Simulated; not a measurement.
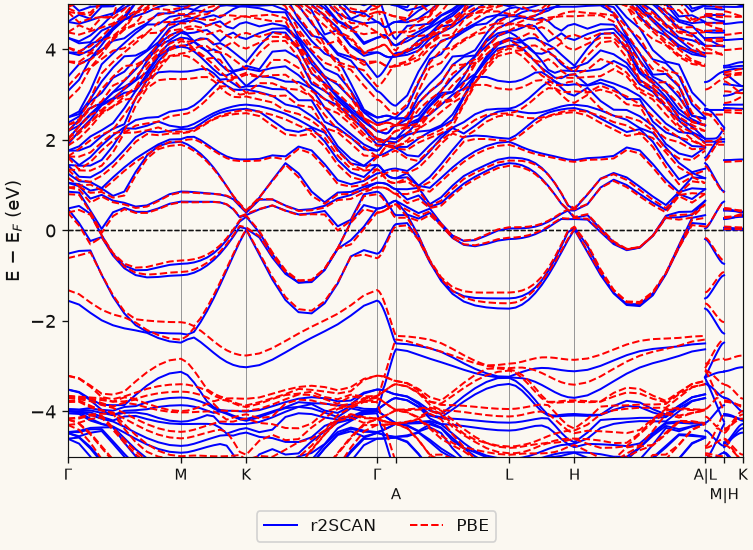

Band structures of Zr5TiN6, space group P-6m2 (No. 187), 12 atoms in the cell, by two methods on the same cell. Each is counted from its own Fermi level.

> How do the methods compare?

Both give a metal. The 8 bands that come within 1 eV of the Fermi level differ by 0.06 eV on average and by 0.25 eV at most (between M and K).

Settings. r2SCAN: DFT r2SCAN, scalar-relativistic, plane waves, PAW, no spin polarisation, 12×12×4 k mesh, 500 eV cutoff. PBE: DFT PBE, scalar-relativistic, plane waves, PAW, no spin polarisation, 12×12×4 k mesh, 420 eV cutoff, Gaussian smearing of 0.1 eV.

The structure is an invented one, so it need not be a known or stable phase.

Of two timed runs behind this (inputs of 12 atoms), the shorter needed 26 s of wall time and the longer 43 s, on 4 threads of Intel Xeon 6975P-C (Granite Rapids). The hosts were shared, and the program was a development build.
